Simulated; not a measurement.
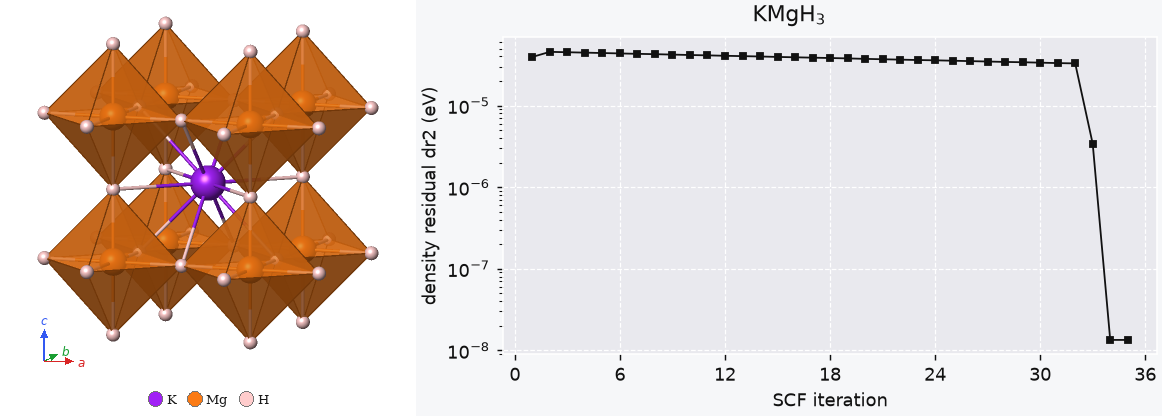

Beside the plot: the structure in its conventional cell.

The plot shows the SCF iterations of a calculation: density residual dr2. The starting density is a sum of atomic densities corrected by a trained network, so the first residual is already small.

KMgH3 (5 atoms in the cell), run with an electronic-structure code.

```
crystal:
  lattice:
    - [2.8450222197, -2.8451671529, 0.0]
    - [2.8450222197, 2.8451671529, 0.0]
    - [0.0, 0.0, 4.0236541275]
  atoms:
    - { symbol: K, position: [0.5, 0.5, 0.0] }
    - { symbol: Mg, position: [0.0, 0.0, 0.5] }
    - { symbol: H, position: [0.0, 0.0, 0.0] }
    - { symbol: H, position: [0.0, 0.5, 0.5] }
    - { symbol: H, position: [0.5, 0.0, 0.5] }
basis:
  ecutwfc: 420
kpoints:
  mp_grid: { grid: [8, 8, 8] }
hamiltonian:
  xc: pbe
scf:
  occupations: { method: gaussian, width: 0.02 }
  mixing: { algorithm: anderson, beta: 0.005, ndim: 1 }
  max_iter: 100
output:
  forces: true
  eigenvalues: true
  stress: true
```

Launched with:
```bash
dft run input.yaml --threads 1 --pin off --max-ram 2560MiB --backend cpu --events-out ev --progress --plain --runs-dir out
```

> Did the calculation converge?

It converged, after 35 iterations. Up to iteration 32 density mixing fails to converge: the residual only creeps down, by about 1 % a step, and is still near 3 × 10⁻⁵. After iteration 32 the program gave up density mixing and went on by direct minimisation of the free energy, which closed the SCF.

> Is anything amiss with this input?

The input holds an odd setting (mixing far too weak). The SCF closed; whether the result suffers can't be told from this run alone.

The run behind this (5 atoms in its input) took 45 s on one thread of Arm Neoverse N1, with a peak memory of 0.47 GiB. The host was shared, so the time is rough. The program was a development build.
